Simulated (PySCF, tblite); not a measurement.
# C₄H₁₃AlGeO: geometry, infrared bands and NMR shifts

Wanted: the infrared bands and NMR shifts of C₄H₁₃AlGeO (`C=C[CH2][AlH2-][O+](C)[GeH3]`), by calculation.

Programs: tblite 0.8.0 and PySCF 2.14.0, with density-fitted response routines of our own. Each step states its level of theory. These are calculated values for one molecule in the gas phase, unless marked as measured. Atoms count from 0, in the outputs and in this text.

### Step 1. Starting geometry

20 atoms, charge 0, multiplicity 1; geometry from: force field or distance geometry start.

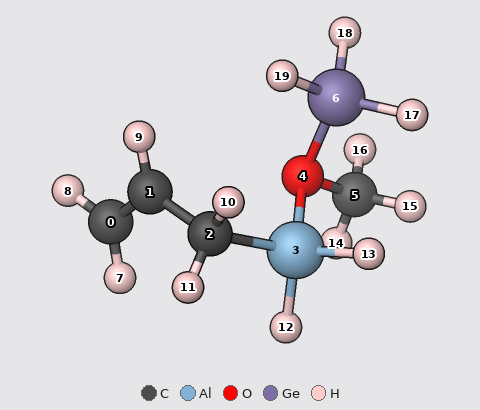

The starting geometry (carbon dark grey, aluminium light blue, oxygen red, germanium purple, hydrogen pink), atoms numbered; sticks join atoms by distance.

### Step 2. Geometry optimisation with GFN2-xTB

The job: settings as JSON, then the geometry in Å.

```
{"job": {"kind": "relax", "xc": "GFN2-xTB", "basis": "xTB"}, "charge": 0, "multiplicity": 1}
C     -2.487300     0.902300    -1.061900
C     -1.526200     1.604800    -0.476900
C     -1.154800     1.382800     0.978200
Al    -0.235700    -0.358900     1.246900
O      0.669900    -0.854700    -0.285400
C      1.111200    -2.190100    -0.185100
Ge     2.131100     0.206000    -0.359800
H     -3.046600     0.152800    -0.512700
H     -2.735300     1.089400    -2.100300
H     -0.998100     2.361300    -1.028800
H     -0.471000     2.184900     1.300600
H     -2.079600     1.429800     1.608700
H     -1.336300    -1.474400     1.607700
H      0.785600    -0.248900     2.480200
H      0.242000    -2.870900    -0.126000
H      1.765100    -2.361800     0.719600
H      1.678600    -2.478000    -1.094200
H      3.008600    -0.013900     0.904400
H      2.964300    -0.144300    -1.608600
H      1.709300     1.692500    -0.443400
```

On the command line:

```
> OMP_NUM_THREADS=1 python probes_run.py task.json out
```

The driver reads the jobs from task.json and runs them one after another.

Standard output:

```text
step      E/eV     max force
  0    -604.49925    2.423
  1    -604.71318    1.789
  2    -604.91412    0.741
  3    -604.96183    0.647
  4    -605.02022    0.518
  5    -605.04539    0.407
  6    -605.07237    0.426
  7    -605.09441    0.355
  8    -605.11320    0.306
  9    -605.12772    0.299
 10    -605.14111    0.275
 11    -605.15208    0.260
 12    -605.16133    0.250
 13    -605.16923    0.220
 14    -605.17641    0.190
 15    -605.18228    0.156
 16    -605.18674    0.169
 17    -605.19049    0.159
 18    -605.19398    0.152
 19    -605.19743    0.137
 20    -605.20082    0.155
 21    -605.20406    0.183
 22    -605.20731    0.178
 23    -605.21062    0.153
 24    -605.21364    0.133
 25    -605.21628    0.133
 26    -605.21900    0.147
 27    -605.22244    0.182
 28    -605.22654    0.177
 29    -605.23000    0.127
 30    -605.23244    0.102
 31    -605.23433    0.113
 32    -605.23567    0.090
 33    -605.23677    0.064
 34    -605.23762    0.060
 35    -605.23828    0.058
 36    -605.23895    0.071
 37    -605.23978    0.079
 38    -605.24074    0.077
 39    -605.24164    0.071
 40    -605.24242    0.073
 41    -605.24325    0.081
 42    -605.24443    0.080
 43    -605.24593    0.078
 44    -605.24734    0.072
 45    -605.24845    0.072
 46    -605.24955    0.093
 47    -605.25091    0.093
 48    -605.25254    0.108
 49    -605.25409    0.090
 50    -605.25536    0.073
 51    -605.25645    0.086
 52    -605.25779    0.090
 53    -605.25942    0.122
 54    -605.26104    0.127
 55    -605.26278    0.111
 56    -605.26462    0.097
 57    -605.26657    0.096
 58    -605.26826    0.123
 59    -605.27014    0.104
 60    -605.27199    0.097
 61    -605.27488    0.094
 62    -605.27739    0.134
 63    -605.28148    0.157
 64    -605.28464    0.133
 65    -605.28675    0.124
 66    -605.28897    0.146
 67    -605.29119    0.127
 68    -605.29763    0.165
 69    -605.30071    0.153
 70    -605.30607    0.153
 71    -605.31059    0.177
 72    -605.31411    0.151
 73    -605.31489    0.190
 74    -605.31780    0.133
 75    -605.31924    0.078
 76    -605.32135    0.081
 77    -605.32300    0.094
 78    -605.32488    0.121
 79    -605.32686    0.121
 80    -605.32905    0.098
 81    -605.33114    0.117
 82    -605.33294    0.099
 83    -605.33437    0.089
 84    -605.33544    0.097
 85    -605.33650    0.081
 86    -605.33764    0.091
 87    -605.33864    0.093
 88    -605.33959    0.100
 89    -605.34066    0.077
 90    -605.34180    0.083
 91    -605.34294    0.082
 92    -605.34388    0.090
 93    -605.34458    0.071
 94    -605.34502    0.061
 95    -605.34529    0.040
 96    -605.34548    0.034
 97    -605.34567    0.033
 98    -605.34589    0.035
 99    -605.34614    0.039
100    -605.34639    0.039
101    -605.34667    0.036
102    -605.34695    0.034
103    -605.34719    0.029
104    -605.34738    0.025
105    -605.34754    0.030
106    -605.34772    0.039
107    -605.34794    0.040
108    -605.34820    0.033
109    -605.34848    0.039
110    -605.34878    0.038
111    -605.34913    0.043
112    -605.34952    0.040
113    -605.34996    0.043
114    -605.35047    0.055
115    -605.35110    0.055
116    -605.35179    0.070
117    -605.35239    0.060
118    -605.35287    0.048
119    -605.35334    0.044
120    -605.35390    0.046
121    -605.35446    0.076
122    -605.35504    0.048
123    -605.35559    0.055
124    -605.35632    0.056
125    -605.35741    0.070
126    -605.35902    0.067
127    -605.35984    0.131
128    -605.36150    0.091
129    -605.36259    0.084
130    -605.36429    0.196
131    -605.36541    0.099
132    -605.36698    0.076
133    -605.36913    0.190
134    -605.37121    0.134
135    -605.37553    0.288
136    -605.38125    0.123
137    -605.38255    0.260
138    -605.38567    0.215
139    -605.38858    0.146
140    -605.39203    0.139
141    -605.39457    0.145
142    -605.39861    0.151
143    -605.40236    0.144
144    -605.40199    0.286
145    -605.40573    0.092
146    -605.40726    0.100
147    -605.40960    0.096
148    -605.41103    0.097
149    -605.41208    0.127
150    -605.41366    0.096
151    -605.41633    0.103
152    -605.41789    0.105
153    -605.42007    0.111
154    -605.42227    0.089
155    -605.42407    0.184
156    -605.42704    0.148
157    -605.43023    0.096
158    -605.43308    0.116
159    -605.43607    0.107
160    -605.43871    0.093
161    -605.44032    0.079
162    -605.44140    0.082
163    -605.44265    0.077
164    -605.44459    0.086
165    -605.44626    0.108
166    -605.44867    0.156
167    -605.45103    0.168
168    -605.45302    0.131
169    -605.45452    0.097
170    -605.45588    0.095
171    -605.45718    0.111
172    -605.45838    0.116
173    -605.45960    0.086
174    -605.46097    0.078
175    -605.46243    0.082
176    -605.46365    0.096
177    -605.46469    0.115
178    -605.46575    0.095
179    -605.46737    0.100
180    -605.46895    0.094
181    -605.47036    0.086
182    -605.47155    0.086
183    -605.47236    0.075
184    -605.47302    0.063
185    -605.47354    0.049
186    -605.47403    0.048
187    -605.47444    0.046
188    -605.47491    0.054
189    -605.47536    0.054
190    -605.47576    0.038
191    -605.47608    0.038
192    -605.47633    0.036
193    -605.47654    0.038
194    -605.47674    0.043
195    -605.47695    0.037
196    -605.47714    0.025
197    -605.47729    0.028
198    -605.47744    0.027
199    -605.47763    0.032
200    -605.47785    0.032
201    -605.47807    0.030
202    -605.47825    0.030
203    -605.47840    0.027
204    -605.47854    0.023
205    -605.47868    0.024
206    -605.47880    0.025
207    -605.47892    0.024
208    -605.47905    0.026
209    -605.47919    0.025
210    -605.47934    0.028
211    -605.47950    0.033
212    -605.47963    0.031
213    -605.47972    0.020
214    -605.47977    0.020
215    -605.47981    0.018
216    -605.47985    0.015
217    -605.47990    0.017
218    -605.47997    0.019
219    -605.48003    0.024
220    -605.48010    0.028
221    -605.48018    0.026
222    -605.48030    0.020
223    -605.48044    0.029
224    -605.48061    0.024
225    -605.48076    0.025
226    -605.48088    0.026
227    -605.48101    0.028
228    -605.48119    0.046
229    -605.48146    0.042
230    -605.48181    0.048
231    -605.48215    0.042
232    -605.48258    0.048
233    -605.48332    0.086
234    -605.48352    0.103
235    -605.48526    0.101
236    -605.48630    0.067
237    -605.48787    0.092
238    -605.48823    0.085
239    -605.48864    0.044
240    -605.48922    0.055
241    -605.48949    0.056
242    -605.48974    0.041
243    -605.49009    0.027
244    -605.49031    0.028
245    -605.49043    0.023
246    -605.49054    0.028
247    -605.49064    0.029
248    -605.49079    0.042
249    -605.49104    0.046
250    -605.49138    0.050
251    -605.49176    0.050
252    -605.49213    0.041
253    -605.49242    0.050
254    -605.49271    0.041
255    -605.49296    0.030
256    -605.49323    0.032
257    -605.49346    0.033
258    -605.49368    0.028
259    -605.49384    0.030
260    -605.49396    0.022
261    -605.49405    0.028
262    -605.49413    0.022
263    -605.49420    0.022
264    -605.49424    0.018
265    -605.49428    0.016
266    -605.49433    0.017
267    -605.49441    0.020
268    -605.49451    0.024
269    -605.49463    0.030
270    -605.49477    0.029
271    -605.49492    0.024
272    -605.49505    0.021
273    -605.49517    0.020
274    -605.49528    0.023
275    -605.49540    0.022
276    -605.49552    0.022
277    -605.49563    0.021
278    -605.49571    0.023
279    -605.49577    0.025
280    -605.49582    0.020
281    -605.49587    0.013
282    -605.49590    0.012
283    -605.49592    0.009
```

The steps of the relaxation: (not every step is listed)

| step | energy from step 0 (eV) | largest force (eV/Å) |
| --- | --- | --- |
| 0 | 0.0000 | 2.4229 |
| 1 | -0.2139 | 1.7889 |
| 2 | -0.4149 | 0.7415 |
| 3 | -0.4626 | 0.6473 |
| 4 | -0.5210 | 0.5180 |
| 5 | -0.5461 | 0.4075 |
| 6 | -0.5731 | 0.4256 |
| 7 | -0.5952 | 0.3555 |
| 8 | -0.6140 | 0.3059 |
| 35 | -0.7390 | 0.0579 |
| 62 | -0.7781 | 0.1345 |
| 89 | -0.8414 | 0.0769 |
| 116 | -0.8525 | 0.0701 |
| 143 | -0.9031 | 0.1437 |
| 170 | -0.9566 | 0.0949 |
| 197 | -0.9780 | 0.0282 |
| 224 | -0.9814 | 0.0237 |
| 251 | -0.9925 | 0.0502 |
| 278 | -0.9965 | 0.0226 |
| 279 | -0.9965 | 0.0252 |
| 280 | -0.9966 | 0.0202 |
| 281 | -0.9966 | 0.0129 |
| 282 | -0.9967 | 0.0122 |
| 283 | -0.9967 | 0.0093 |

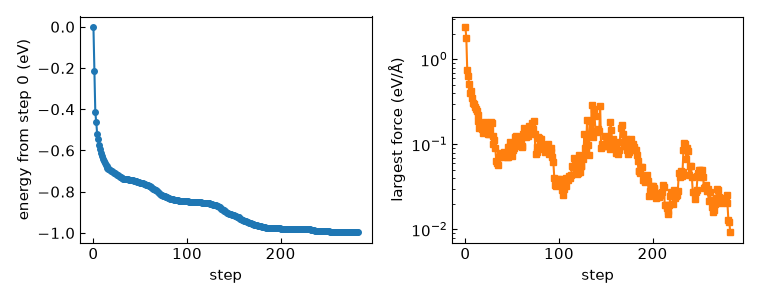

Energy and largest force along the relaxation.

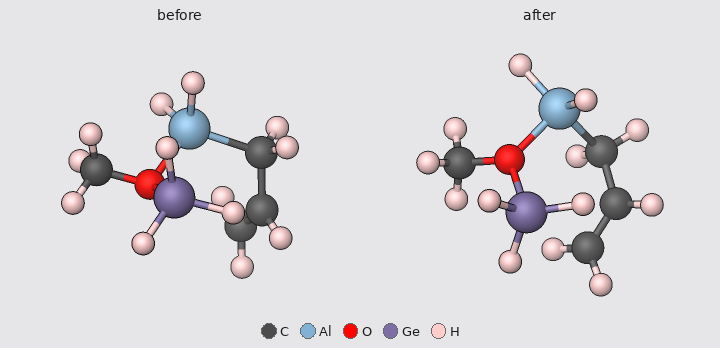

The geometry before (left) and after (right).

Close pairs (by a distance rule), those that changed most:

| bond | before (Å) | after (Å) | change (Å) |
| --- | --- | --- | --- |
| Ge6–H19 | 1.547 | 1.479 | -0.068 |
| C2–Al3 | 1.988 | 2.051 | +0.064 |
| Al3–H12 | 1.608 | 1.562 | -0.046 |
| C1–C2 | 1.518 | 1.473 | -0.045 |
| Ge6–H18 | 1.542 | 1.498 | -0.044 |
| Ge6–H17 | 1.555 | 1.514 | -0.041 |
| Al3–O4 | 1.848 | 1.884 | +0.036 |
| C5–H15 | 1.129 | 1.094 | -0.036 |

The end geometry stands in the next job.

### Step 3. Harmonic vibrations with GFN2-xTB

The job: settings as JSON, then the geometry in Å.

```
{"job": {"kind": "ir", "xc": "GFN2-xTB", "basis": "xTB"}, "charge": 0, "multiplicity": 1}
C     -1.081289     1.170681    -1.464197
C     -1.173844     1.641398    -0.218437
C     -1.638508     0.883637     0.955875
Al    -0.072039    -0.027663     1.916879
O      0.788563    -0.829905     0.445443
C      0.509065    -2.164725     0.057914
Ge     1.852757     0.147673    -0.688307
H     -1.464594     0.194331    -1.726218
H     -0.731549     1.784482    -2.280480
H     -0.831874     2.652747    -0.023336
H     -2.166566     1.553454     1.644900
H     -2.353531     0.105821     0.646592
H     -0.332296    -1.320556     2.754365
H      1.116429     0.897381     2.369930
H     -0.120972    -2.608941     0.829654
H      1.435217    -2.739647    -0.031691
H     -0.019308    -2.187121    -0.898643
H      3.194530    -0.527545    -0.499034
H      1.306126    -0.148362    -2.051032
H      1.778535     1.533539    -0.177152
```

Standard output:

```text
mode    cm-1     km/mol
  1      36.3      1.10
  2      49.9      0.85
  3     107.7     11.49
  4     121.0      3.02
  5     138.6      1.54
  6     156.4      0.10
  7     173.4      0.18
  8     221.4      2.80
  9     232.4      4.61
 10     244.6      0.95
 11     318.7      8.78
 12     379.3     16.19
 13     421.6     30.10
 14     430.1     63.99
 15     495.7      3.81
 16     525.9     98.22
 17     558.3     95.57
 18     571.4     82.01
 19     586.9     78.21
 20     646.7     67.23
 21     697.4    214.29
 22     726.0    332.22
 23     746.9    175.64
 24     780.0    384.80
 25     804.9     51.63
 26     819.2    149.07
 27     950.6     21.36
 28    1005.6     23.11
 29    1023.5     55.07
 30    1033.5     91.47
 31    1075.1    165.90
 32    1130.2      0.57
 33    1132.9      2.13
 34    1184.1     23.01
 35    1292.1      3.47
 36    1401.4     29.92
 37    1403.3      8.38
 38    1451.9      2.14
 39    1464.4      9.05
 40    1472.0      3.54
 41    1635.6    264.46
 42    1653.1    182.74
 43    1695.6    350.62
 44    1892.2    250.25
 45    2014.6    352.57
 46    2157.6    267.12
 47    2856.5     43.54
 48    2904.3     43.96
 49    2943.4     27.96
 50    2953.0     21.06
 51    2985.2      3.94
 52    3014.8     42.65
 53    3050.8     31.91
 54    3077.4     66.12
```

Which atoms move in the most intense modes:

| cm⁻¹ | km/mol | atoms |
| --- | --- | --- |
| 697 | 214.3 | H12 23 %, H13 18 %, H18 13 % |
| 726 | 332.2 | H17 30 %, H18 28 %, H19 11 %, H12 10 % |
| 780 | 384.8 | H13 44 %, H12 44 % |
| 1636 | 264.5 | H13 82 % |
| 1696 | 350.6 | H12 94 % |
| 1892 | 250.2 | H17 89 % |
| 2015 | 352.6 | H18 86 % |
| 2158 | 267.1 | H19 92 % |

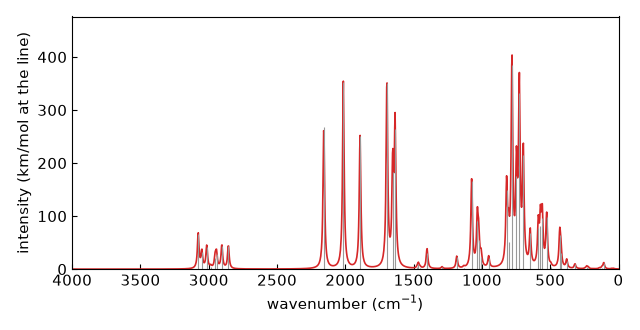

The infrared spectrum from these modes, unscaled. Lines are broadened to a width of 14 cm⁻¹ (Lorentzian).

### Step 4. NMR shieldings: PBE0/pcSseg-1

The job, as its differences from that of step 3:

```diff
@@ -1,2 +1,2 @@
-{"job": {"kind": "ir", "xc": "GFN2-xTB", "basis": "xTB"}, "charge": 0, "multiplicity": 1}
+{"job": {"kind": "nmr", "xc": "PBE0", "basis": "pcSseg-1"}, "charge": 0, "multiplicity": 1}
 C     -1.081289     1.170681    -1.464197
```

With the program's defaults for keys left out, this is: GIAO PBE0/pcSseg-1 NMR shielding, non-relativistic, gas phase.

Standard output:

```text
coarse grid: 71808 points
cycle   1  E = -2553.8338826065  dE = -1.816e-01  |g| = 1.078e+00  |ddm| = 3.932e+00
cycle   2  E = -2553.7127246443  dE =  1.212e-01  |g| = 1.325e+00  |ddm| = 1.444e+00
cycle   3  E = -2553.9591996076  dE = -2.465e-01  |g| = 2.278e-01  |ddm| = 9.750e-01
cycle   4  E = -2553.9678147824  dE = -8.615e-03  |g| = 6.922e-02  |ddm| = 1.745e-01
cycle   5  E = -2553.9684996969  dE = -6.849e-04  |g| = 7.522e-03  |ddm| = 4.971e-02
cycle   6  E = -2553.9685096062  dE = -9.909e-06  |g| = 4.012e-03  |ddm| = 1.122e-02
cycle   7  E = -2553.9685134009  dE = -3.795e-06  |g| = 1.158e-03  |ddm| = 4.199e-03
final grid: 150808 points
cycle   8  E = -2553.9685053833  dE =  4.431e-07  |g| = 1.890e-03  |ddm| = 3.464e-03
cycle   9  E = -2553.9685034980  dE =  1.885e-06  |g| = 3.283e-03  |ddm| = 4.136e-03
cycle  10  E = -2553.9685062998  dE = -2.802e-06  |g| = 8.326e-05  |ddm| = 2.682e-03
cycle  11  E = -2553.9685063015  dE = -1.709e-09  |g| = 2.159e-05  |ddm| = 1.074e-04
cycle  12  E = -2553.9685063016  dE = -7.640e-11  |g| = 7.206e-06  |ddm| = 1.673e-05
converged SCF energy = -2553.9685063016

GIAO shielding tensors (ppm)
atom      isotropic    diamagn.    paramagn.     s11        s22        s33       span
  0 C       76.074     257.821    -181.747    -30.077    100.713    157.586    187.664
  1 C       28.119     258.730    -230.612    -96.672     17.801    163.226    259.898
  2 C      160.734     252.202     -91.468    135.873    159.036    187.293     51.420
  3 Al     400.785     797.338    -396.554    372.125    413.233    416.996     44.871
  4 O      350.148     407.539     -57.391    337.106    344.310    369.028     31.923
  5 C      125.586     244.440    -118.854     90.394    100.943    185.422     95.028
  6 Ge    1360.833    2757.802   -1396.968   1252.490   1281.560   1548.450    295.960
  7 H       26.733      34.512      -7.779     22.737     26.771     30.689      7.952
  8 H       27.130      31.801      -4.671     23.413     27.320     30.656      7.243
  9 H       24.995      32.585      -7.589     21.777     26.156     27.053      5.276
 10 H       30.232      30.137       0.095     26.099     28.109     36.487     10.387
 11 H       29.809      32.451      -2.642     26.992     27.989     34.446      7.454
 12 H       27.525      31.257      -3.733     23.891     26.327     32.356      8.464
 13 H       27.490      31.421      -3.931     23.881     26.466     32.124      8.243
 14 H       27.204      30.114      -2.910     22.793     25.616     33.204     10.411
 15 H       27.917      29.054      -1.136     23.682     24.766     35.304     11.622
 16 H       27.995      31.296      -3.300     23.775     25.550     34.661     10.886
 17 H       26.458      29.230      -2.772     19.607     21.812     37.954     18.348
 18 H       26.500      30.876      -4.375     20.219     23.569     35.713     15.494
 19 H       26.018      30.742      -4.724     19.308     23.342     35.404     16.095
```

Run time: 81 s. Hardware: 1 thread of Arm Neoverse N1, shared host; peak memory 1.1 GiB.

Shifts follow as δ = σ(reference) − σ, with reference shieldings (ppm) from runs at the same level and on the same kind of geometry: ¹H TMS 31.72, ¹³C TMS 186.9, ¹⁷O H2O 336.1, ⁷³Ge GeMe4 1331, ²⁷Al AlH4- 490.0. The references are single molecules in the gas phase, so shifts against H2O, NH3, PH3, H3PO4 or CFCl3 are not on the usual liquid scales and can be off by tens of ppm. Shifts against hydride references such as AlH4− lie on their own scale. Atoms listed in one row are averaged.

| atoms | environment | σ (ppm) | δ (ppm) |
| --- | --- | --- | --- |
| C1 | alkene CH | 28.1 | 158.8 |
| C0 | terminal =CH2 carbon | 76.1 | 110.9 |
| C5 | methyl carbon bonded to O | 125.6 | 61.3 |
| C2 | allylic sp3 CH2 bonded to Al | 160.7 | 26.2 |
| H9 | hydrogen on an alkene CH | 25.00 | 6.72 |
| H17, H18, H19 | hydrogen on a germanium bonded to O | 26.33 | 5.39 |
| H7 | hydrogen on a terminal =CH2 carbon | 26.73 | 4.98 |
| H8 | hydrogen on a terminal =CH2 carbon | 27.13 | 4.59 |
| H12, H13 | hydrogen on an aluminium bonded to C, O | 27.51 | 4.21 |
| H14, H15, H16 | hydrogen on a methyl carbon bonded to O | 27.71 | 4.01 |
| H10, H11 | hydrogen on an allylic sp3 CH2 bonded to Al | 30.02 | 1.70 |
| Al3 | aluminium bonded to C, O, 2 H | 400.8 | 89.2 |
| O4 | donor oxygen of a Lewis adduct | 350.1 | -14.1 |
| Ge6 | germanium bonded to O, 3 H | 1361 | -30 |

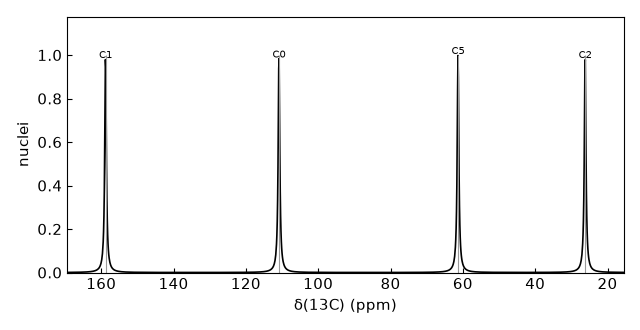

¹³C lines at the computed shifts, without couplings. Lines are broadened to a width of 0.53 ppm (Lorentzian).

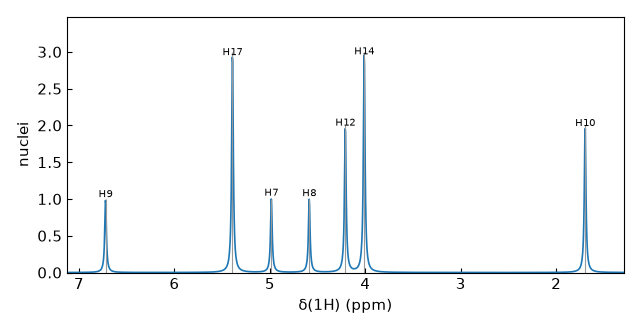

¹H lines at the computed shifts, without couplings. Lines are broadened to a width of 0.02 ppm (Lorentzian).

The run also stored atomic charges by several schemes (e):

| atoms | Mulliken | IAO | Hirshfeld | ESP fit |
| --- | --- | --- | --- | --- |
| C0 | -0.24 | -0.39 | -0.14 | -0.70 |
| C1 | -0.23 | -0.09 | -0.03 | 0.14 |
| C2 | -0.53 | -0.60 | -0.22 | -0.62 |
| Al3 | 0.89 | 0.66 | 0.34 | 0.75 |
| O4 | -0.86 | -0.55 | -0.14 | -0.22 |
| C5 | 0.00 | -0.20 | -0.02 | -0.29 |
| Ge6 | 0.49 | 0.72 | 0.43 | 0.45 |

IAO charges:

C0 -0.39; C1 -0.09; C2 -0.60; Al3 0.66; O4 -0.55; C5 -0.20; Ge6 0.72; H7 0.13; H8 0.14; H9 0.14; H10 0.15; H11 0.14; H12 -0.24; H13 -0.25; H14 0.17; H15 0.15; H16 0.14; H17 -0.10; H18 -0.08; H19 -0.04

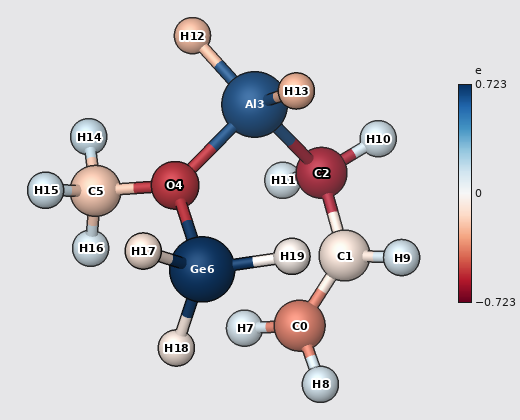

IAO charges, as colours on the atoms.

Mayer bond orders: C0–C1 1.87, C1–C2 1.09, C2–Al3 0.71, Al3–O4 0.33, O4–C5 0.84, O4–Ge6 0.51.

### Step 5. Summary of results

| quantity | value |
| --- | --- |
| strongest single infrared mode (GFN2-xTB) | 780 cm⁻¹, 385 km/mol |
| zero-point energy (GFN2-xTB) | 89.8 kcal/mol |
| ¹³C shifts against TMS (PBE0/pcSseg-1) | 158.8, 110.9, 61.3, 26.2 ppm |
| ¹H shifts against TMS (PBE0/pcSseg-1, means over atoms taken as alike) | 6.72, 5.39, 4.98, 4.59, 4.21, 4.01, 1.70 ppm |
| ²⁷Al shifts against AlH4- (PBE0/pcSseg-1) | 89.2 ppm |
| ¹⁷O shifts against H2O (PBE0/pcSseg-1) | -14.1 ppm |
| ⁷³Ge shifts against GeMe4 (PBE0/pcSseg-1) | -30 ppm |

What this shows: Relaxing lowered the energy by 0.997 eV in 283 steps; the close pair that moved most is Ge6–H19, from 1.547 to 1.479 Å. No mode is imaginary among the 54: a minimum at this level. The strongest single mode, at 780 cm⁻¹, moves mainly H13 and H12. Unscaled tight-binding wavenumbers are off by several per cent, some by more. Its intensities can rank the bands wrongly. The most deshielded carbon is C1 (alkene CH), at 158.8 ppm: an sp2 carbon of a C=C bond. The most deshielded hydrogen is H9 (hydrogen on an alkene CH), at 6.72 ppm: olefinic region. At PBE0/pcSseg-1: The largest span, 296 ppm, is at Ge6, where the paramagnetic term is -1397 ppm. Spin-orbit coupling is left out, which matters for shieldings and couplings at and beside the heavy atoms.
